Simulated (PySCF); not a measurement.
# Run report: CH₅AlO, geometry relaxation (part 1 of 4)

- system: CH₅AlO, SMILES [CH3][AlH][OH]
- method: OLYP/6-31G*, RKS (PySCF 2.14.0)

The run did not end well. The atoms were displaced at random from an optimised geometry. Figures and captions count atoms from 1; the log counts them from 0 in places.

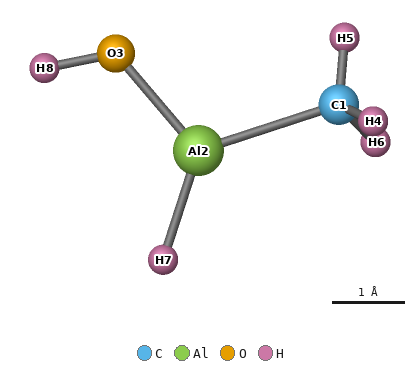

Fig. 1: The structure as given in the input (ball-and-stick view, seen on its broad side; atoms are numbered from 1 in the order of the input). Sticks mark near contacts. Bond lengths as drawn: Al–C 2.06 Å, Al–H 1.60 Å, Al–O 1.78 Å, C–H 0.92 to 1.08 Å and H–O 1.01 Å.

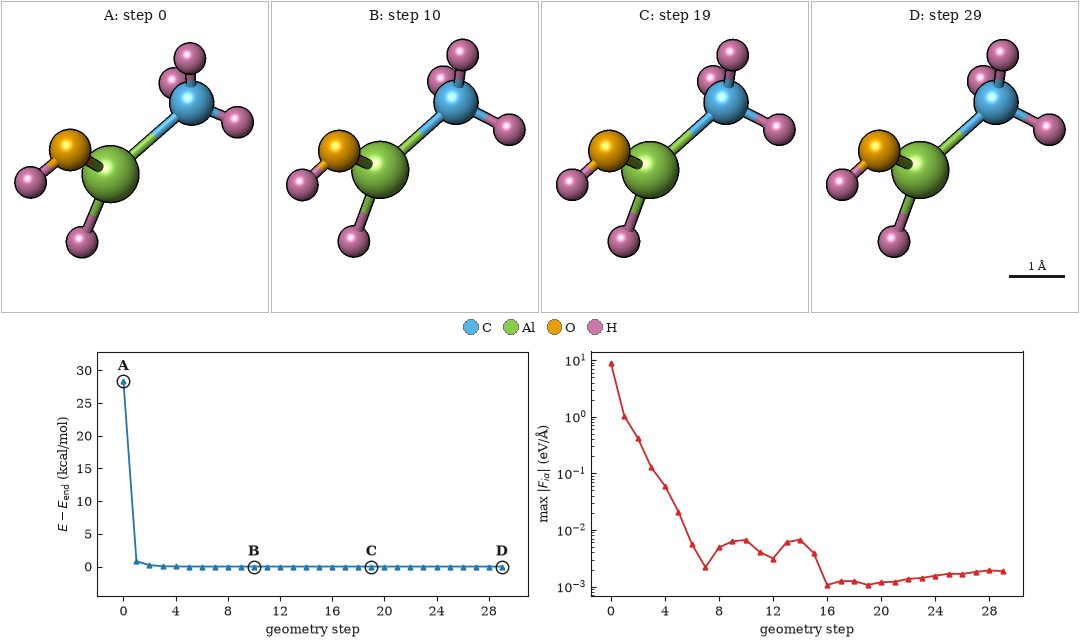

Fig. 2: Frames of the relaxation (ball-and-stick view, seen at a tilt) above the curves, on which the letters mark them (steps are counted from 0).

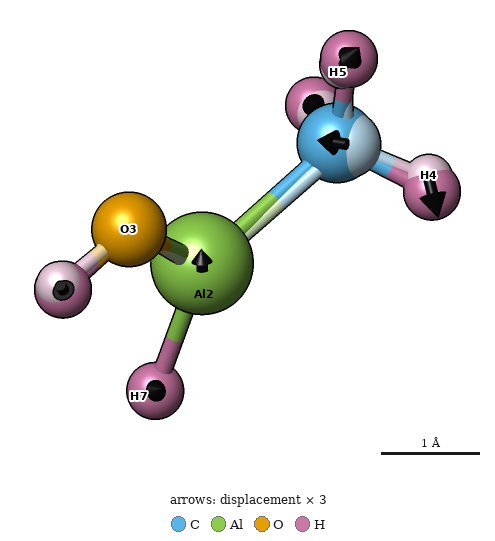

Fig. 3: Start (faint) and end (solid) with the displacements as black arrows, magnified 3 times (ball-and-stick view, seen at a tilt). The two geometries are laid on each other by the best rigid fit. The run was cut off at its time limit before the relaxation converged, so the last structure is only a point on the way. The energy falls by 28.3 kcal/mol in 29 geometry steps. Largest force component: 9 eV/Å at the start, 0.0019 eV/Å at the end. The largest move after the best rigid fit is that of H4, 0.14 Å. Largest moves by element: H 0.14 Å, C 0.12 Å, Al 0.08 Å, O 0.02 Å. Distances before and after: C1–H4 0.923 → 1.102 Å, C1–H5 0.978 → 1.099 Å, C1–Al2 2.055 → 1.968 Å, O3–H8 1.013 → 0.969 Å. Among the angles that change: H4–C1–H5 116.0° → 107.6°, Al2–C1–H6 104.5° → 111.4°, Al2–C1–H4 117.6° → 111.3°. (Atoms are counted from 1 in the order of the input.)

These pictures come from the run below.

## The input (job.py)
```python
# [CH3][AlH][OH]
from pyscf import gto, dft
from pyscf import df
from pyscf.geomopt.geometric_solver import kernel as optimise

system = gto.M(
    atom='input.xyz',
    basis='6-31g*',
    max_memory=1860,
    charge=0,
    verbose=3,
    spin=0,
)

myscf = dft.RKS(system, xc='olyp')
myscf = myscf.density_fit(auxbasis=df.aug_etb(system, beta=2.0))
converged, mol_eq = optimise(myscf, maxsteps=100, convergence_set='GAU_TIGHT')
print('converged:', converged)
print(mol_eq.tostring())

myscf.reset(mol_eq)
system = mol_eq
myscf.kernel()
energy = myscf.e_tot
print('E = %.10f Eh' % energy)
```

## File input.xyz
```
8

C     -0.763750     1.102010     0.007370
Al     0.642747    -0.378546    -0.223002
O      0.457689    -1.688059     0.970294
H     -0.460530     1.962370     0.149553
H     -1.489789     0.801483     0.589994
H     -1.260917     1.155537    -0.951513
H      1.761542    -0.437682    -1.358416
H      1.120957    -2.454308     0.965346
```

Launched with:
```bash
OMP_NUM_THREADS=1 python job.py
```

## What the program printed
```
#|     Arguments passed to driver run_optimizer():      |#
convergence_set           GAU_TIGHT
customengine              <pyscf.geomopt.geometric_solver.PySCFEngine object>
maxiter                   100
----------------------------------------------------------
Custom engine selected.
Bonds will be generated from interatomic distances less than 1.20 times sum of covalent radii
24 internal coordinates being used (instead of 24 Cartesians)
Internal coordinate system (atoms numbered from 1):
Distance 1-2
Distance 1-4
Distance 1-5
Distance 1-6
Distance 2-3
Distance 2-7
Distance 3-8
Angle 2-1-4
Angle 2-1-5
Angle 2-1-6
Angle 4-1-5
Angle 4-1-6
Angle 5-1-6
Angle 1-2-7
Angle 3-2-7
Angle 2-3-8
Out-of-Plane 2-1-3-7
Dihedral 4-1-2-3
Dihedral 4-1-2-7
Dihedral 5-1-2-3
Dihedral 5-1-2-7
Dihedral 6-1-2-3
Dihedral 6-1-2-7
Dihedral 1-2-3-8
Dihedral 7-2-3-8
Translation-X 1-8
Translation-Y 1-8
Translation-Z 1-8
Rotation-A 1-8
Rotation-B 1-8
Rotation-C 1-8
<class 'geometric.internal.Distance'> : 7
<class 'geometric.internal.Angle'> : 9
<class 'geometric.internal.OutOfPlane'> : 1
<class 'geometric.internal.Dihedral'> : 8
<class 'geometric.internal.TranslationX'> : 1
<class 'geometric.internal.TranslationY'> : 1
<class 'geometric.internal.TranslationZ'> : 1
<class 'geometric.internal.RotationA'> : 1
<class 'geometric.internal.RotationB'> : 1
<class 'geometric.internal.RotationC'> : 1
> ===== Optimization Info: ====
> Job type: Energy minimization
> Maximum number of optimization cycles: 100
> Initial / maximum trust radius (Angstrom): 0.100 / 0.300
> Convergence Criteria:
> Will converge when all 5 criteria are reached:
>  |Delta-E| < 1.00e-06
>  RMS-Grad  < 1.00e-05
>  Max-Grad  < 1.50e-05
>  RMS-Disp  < 4.00e-05
>  Max-Disp  < 6.00e-05
> === End Optimization Info ===

Geometry optimization cycle 1
Cartesian coordinates (Angstrom)
 Atom        New coordinates             dX        dY        dZ
   C  -0.763750   1.102010   0.007370    0.000000  0.000000  0.000000
  Al   0.642747  -0.378546  -0.223002    0.000000  0.000000  0.000000
   O   0.457689  -1.688059   0.970294    0.000000  0.000000 -0.000000
   H  -0.460530   1.962370   0.149553    0.000000  0.000000  0.000000
   H  -1.489789   0.801483   0.589994    0.000000  0.000000  0.000000
   H  -1.260917   1.155537  -0.951513    0.000000 -0.000000  0.000000
   H   1.761542  -0.437682  -1.358416    0.000000  0.000000  0.000000
   H   1.120957  -2.454308   0.965346    0.000000  0.000000  0.000000

WARN: Mole.unit (angstrom) is changed to Bohr

converged SCF energy = -358.692139492319
--------------- DFRKS_Scanner gradients ---------------
         x                y                z
0 C    -0.0255967617     0.1588886504     0.1018170338
1 Al     0.0173056023    -0.0026849313    -0.0200516249
2 O    -0.0258306870     0.0158565022     0.0104605715
3 H    -0.0648247903    -0.1744982104    -0.0393434070
4 H     0.0742141419     0.0294741610    -0.0757557646
5 H     0.0040394573     0.0003377477     0.0189273260
6 H    -0.0024177353     0.0007836680     0.0017043697
7 H     0.0231307429    -0.0280801353     0.0022222994
----------------------------------------------
cycle 1: E = -358.692139492  dE = -358.692  norm(grad) = 0.296702
Step    0 : Gradient = 1.049e-01/1.904e-01 (rms/max) Energy = -358.6921394923
Hessian Eigenvalues: 2.30000e-02 2.30000e-02 2.53896e-02 ... 4.53993e-01 5.17335e-01 6.41946e-01

Geometry optimization cycle 2
Cartesian coordinates (Angstrom)
 Atom        New coordinates             dX        dY        dZ
   C  -0.765180   1.063798  -0.039991   -0.001430 -0.038212 -0.047361
  Al   0.579683  -0.381258  -0.165362   -0.063064 -0.002712  0.057640
   O   0.476323  -1.708014   0.966884    0.018634 -0.019955 -0.003410
   H  -0.360629   2.044176   0.163126    0.099901  0.081806  0.013573
   H  -1.540746   0.778548   0.670749   -0.050957 -0.022935  0.080755
   H  -1.244370   1.106364  -1.039158    0.016547 -0.049173 -0.087645
   H   1.717965  -0.437374  -1.298066   -0.043577  0.000308  0.060350
   H   1.143214  -2.409995   0.893069    0.022257  0.044313 -0.072277
converged SCF energy = -358.736017383213
--------------- DFRKS_Scanner gradients ---------------
         x                y                z
0 C     0.0004525943     0.0198582984     0.0148764333
1 Al    -0.0000833758     0.0002854092    -0.0030336399
2 O    -0.0012020020    -0.0016624524     0.0015531748
3 H    -0.0028847751    -0.0106013994    -0.0051692074
4 H     0.0035671450    -0.0039396474    -0.0059614803
5 H    -0.0003440426    -0.0025609666    -0.0031558909
6 H    -0.0010257237     0.0002237935     0.0003393048
7 H     0.0015280266    -0.0015714852     0.0005624904
----------------------------------------------
cycle 2: E = -358.736017383  dE = -0.0438779  norm(grad) = 0.0294274
Step    1 : Displace = 8.793e-02/1.303e-01 (rms/max) Trust = 1.000e-01 (=) Grad = 1.040e-02/2.482e-02 (rms/max) E (change) = -358.7360173832 (-4.388e-02) Quality = 0.958
Hessian Eigenvalues: 2.29848e-02 2.30001e-02 2.53904e-02 ... 4.53140e-01 5.12571e-01 6.20817e-01

Geometry optimization cycle 3
Cartesian coordinates (Angstrom)
 Atom        New coordinates             dX        dY        dZ
   C  -0.766808   1.039488  -0.052633   -0.001628 -0.024310 -0.012642
  Al   0.591754  -0.382468  -0.179445    0.012071 -0.001211 -0.014083
   O   0.468456  -1.687104   0.963887   -0.007866  0.020910 -0.002998
   H  -0.357052   2.025324   0.176160    0.003577 -0.018852  0.013035
   H  -1.535994   0.782598   0.686251    0.004752  0.004050  0.015502
   H  -1.265369   1.114630  -1.035547   -0.020998  0.008265  0.003610
   H   1.745141  -0.444614  -1.302576    0.027177 -0.007241 -0.004510
   H   1.125401  -2.394531   0.894160   -0.017812  0.015464  0.001091
converged SCF energy = -358.736949883694
--------------- DFRKS_Scanner gradients ---------------
         x                y                z
0 C     0.0011278091     0.0081550851     0.0060589696
1 Al     0.0005437868    -0.0009265828    -0.0005332372
2 O    -0.0002434481    -0.0003547056    -0.0001772117
3 H    -0.0014006207    -0.0042657051    -0.0017525050
4 H     0.0004395801    -0.0016126117    -0.0016724173
5 H     0.0002795014    -0.0019450929    -0.0014434383
6 H    -0.0001947612    -0.0000078674    -0.0005207310
7 H    -0.0005677326     0.0010123743     0.0000574745
----------------------------------------------
cycle 3: E = -358.736949884  dE = -0.0009325  norm(grad) = 0.0119402
Step    2 : Displace = 2.322e-02/2.879e-02 (rms/max) Trust = 1.414e-01 (+) Grad = 4.221e-03/1.022e-02 (rms/max) E (change) = -358.7369498837 (-9.325e-04) Quality = 1.333
Hessian Eigenvalues: 2.24380e-02 2.30055e-02 2.52442e-02 ... 4.62115e-01 5.10723e-01 5.87518e-01

Geometry optimization cycle 4
Cartesian coordinates (Angstrom)
 Atom        New coordinates             dX        dY        dZ
   C  -0.777100   1.029948  -0.073261   -0.010292 -0.009540 -0.020629
  Al   0.574977  -0.396807  -0.172025   -0.016777 -0.014338  0.007420
   O   0.487668  -1.706591   0.966765    0.019212 -0.019487  0.002878
   H  -0.344517   2.013076   0.174486    0.012535 -0.012249 -0.001674
   H  -1.544970   0.815312   0.686764   -0.008976  0.032714  0.000513
   H  -1.287954   1.145119  -1.041981   -0.022585  0.030489 -0.006434
   H   1.746029  -0.449019  -1.277321    0.000888 -0.004405  0.025255
   H   1.153175  -2.405638   0.884380    0.027774 -0.011107 -0.009780
converged SCF energy = -358.737226533514
--------------- DFRKS_Scanner gradients ---------------
         x                y                z
0 C     0.0015090465     0.0000107962    -0.0024626353
1 Al    -0.0010167005    -0.0002854759     0.0015432832
2 O     0.0007660656     0.0000140955    -0.0010049399
3 H    -0.0007469338     0.0009191479     0.0007898467
4 H    -0.0005370303     0.0000763858     0.0010854054
5 H     0.0002376294    -0.0004008701     0.0001400082
6 H    -0.0000442823    -0.0002609715    -0.0002064439
7 H    -0.0001867952    -0.0000454143     0.0001123247
----------------------------------------------
cycle 4: E = -358.737226534  dE = -0.00027665  norm(grad) = 0.00416338
Step    3 : Displace = 2.851e-02/3.913e-02 (rms/max) Trust = 2.000e-01 (+) Grad = 1.472e-03/2.888e-03 (rms/max) E (change) = -358.7372265335 (-2.766e-04) Quality = 0.880
Hessian Eigenvalues: 2.16659e-02 2.30106e-02 2.40449e-02 ... 4.62770e-01 5.17018e-01 5.91267e-01

Geometry optimization cycle 5
Cartesian coordinates (Angstrom)
 Atom        New coordinates             dX        dY        dZ
   C  -0.777952   1.022852  -0.073237   -0.000851 -0.007096  0.000024
  Al   0.579340  -0.397515  -0.185895    0.004363 -0.000708 -0.013870
   O   0.480025  -1.696482   0.966187   -0.007643  0.010109 -0.000577
   H  -0.337092   2.001888   0.177584    0.007425 -0.011187  0.003097
   H  -1.541240   0.804901   0.689372    0.003730 -0.010410  0.002608
   H  -1.295538   1.150331  -1.037005   -0.007584  0.005212  0.004976
   H   1.756820  -0.445623  -1.283557    0.010791  0.003396 -0.006237
   H   1.144683  -2.397997   0.894319   -0.008491  0.007641  0.009940
converged SCF energy = -358.73727933765
--------------- DFRKS_Scanner gradients ---------------
         x                y                z
0 C     0.0008855392    -0.0007318911    -0.0011689226
1 Al     0.0000199193    -0.0000518727     0.0002120336
2 O    -0.0001472269     0.0002834342    -0.0001643298
3 H    -0.0002952940     0.0007935845     0.0005690509
4 H    -0.0005801013     0.0002154885     0.0006622264
5 H     0.0001056612    -0.0002811656     0.0000978851
6 H    -0.0000272164    -0.0001053085    -0.0001465930
7 H     0.0000000699    -0.0000901998    -0.0000622595
----------------------------------------------
cycle 5: E = -358.737279338  dE = -5.28041e-05  norm(grad) = 0.00220697
Step    4 : Displace = 1.248e-02/1.566e-02 (rms/max) Trust = 2.828e-01 (+) Grad = 7.803e-04/1.639e-03 (rms/max) E (change) = -358.7372793376 (-5.280e-05) Quality = 1.206
Hessian Eigenvalues: 1.93614e-02 2.27028e-02 2.31190e-02 ... 4.62350e-01 5.05221e-01 5.88136e-01

Geometry optimization cycle 6
Cartesian coordinates (Angstrom)
 Atom        New coordinates             dX        dY        dZ
   C  -0.780195   1.020556  -0.074260   -0.002244 -0.002296 -0.001023
  Al   0.576338  -0.400624  -0.189847   -0.003002 -0.003109 -0.003952
   O   0.480138  -1.697192   0.966288    0.000113 -0.000710  0.000100
   H  -0.328988   1.994330   0.176648    0.008104 -0.007558 -0.000936
   H  -1.541456   0.802629   0.688828   -0.000216 -0.002272 -0.000544
   H  -1.299673   1.156733  -1.036098   -0.004134  0.006402  0.000908
   H   1.758738  -0.442854  -1.281800    0.001917  0.002769  0.001757
   H   1.148574  -2.395291   0.898099    0.003890  0.002706  0.003780
converged SCF energy = -358.737295427581
--------------- DFRKS_Scanner gradients ---------------
         x                y                z
0 C     0.0003895658    -0.0004098190    -0.0001182945
1 Al     0.0001049975     0.0000733267    -0.0001586696
2 O    -0.0000646581    -0.0000065720     0.0001075394
3 H    -0.0000596492     0.0003891781     0.0001509055
4 H    -0.0002331453     0.0000256627     0.0001321020
5 H    -0.0000447052    -0.0000560979    -0.0000475508
6 H    -0.0000458300    -0.0000206115    -0.0000186061
7 H    -0.0000914689     0.0000294469    -0.0000517922
----------------------------------------------
cycle 6: E = -358.737295428  dE = -1.60899e-05  norm(grad) = 0.000814569
Step    5 : Displace = 5.912e-03/1.062e-02 (rms/max) Trust = 3.000e-01 (+) Grad = 2.880e-04/5.777e-04 (rms/max) E (change) = -358.7372954276 (-1.609e-05) Quality = 1.318
Hessian Eigenvalues: 1.57785e-02 2.23257e-02 2.31976e-02 ... 4.64300e-01 4.89310e-01 5.82577e-01
```

The PySCF run behind this (8 atoms in its input) was stopped at its time limit after 5.7 min of wall time on one thread of Intel Xeon at 2.5 GHz (Skylake/Cascade Lake). The host was shared, so the time is rough.
